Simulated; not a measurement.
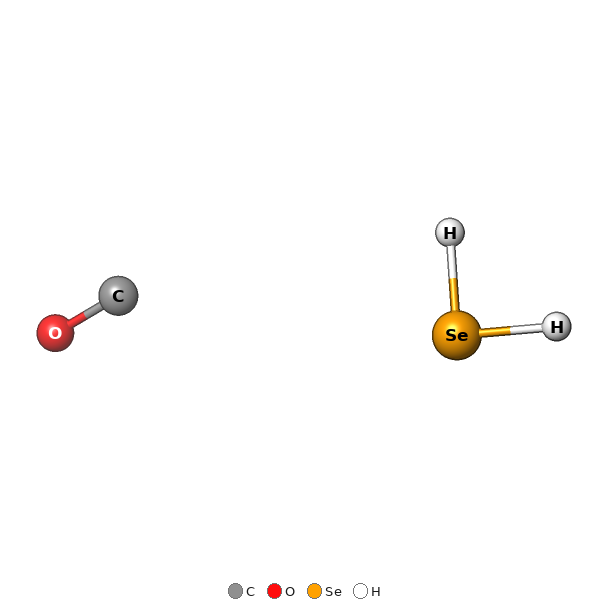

Geometry: a pair of rigid molecules at a changed separation. Level of theory: RKS PBE0-D4/def2-TZVPPD.

Give the LUMO energy (Kohn–Sham orbital) at this level.

−0.72 eV.

Estimate the HOMO energy (Kohn–Sham orbital).

−7.12 eV.

The PBE0-D4/def2-TZVPPD run behind this (5 atoms in its input) took 2.3 s of wall time on 2 threads of Arm Neoverse V1. The host was shared, so the time is rough. The program was a development build.
